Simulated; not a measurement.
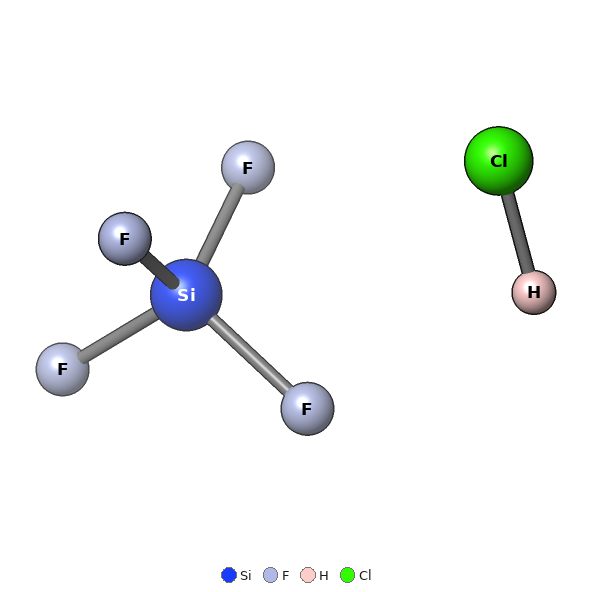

Depth is shown by fading: the farther an atom, the more it takes the colour of the background. Computed geometry: PBE0-D4/def2-TZVP optimisation.

Question: List the symmetry elements and name the point group.

Answer: It has 1 mirror plane, so the point group is Cs. The group has 2 operations. The geometry is achiral, and symmetry allows a dipole moment.

Run time: the PBE0-D4/def2-TZVP run behind this (7 atoms in its input) took 79 s of wall time on 8 threads of Arm Neoverse V2. The host was shared with other jobs. The program was a development build.
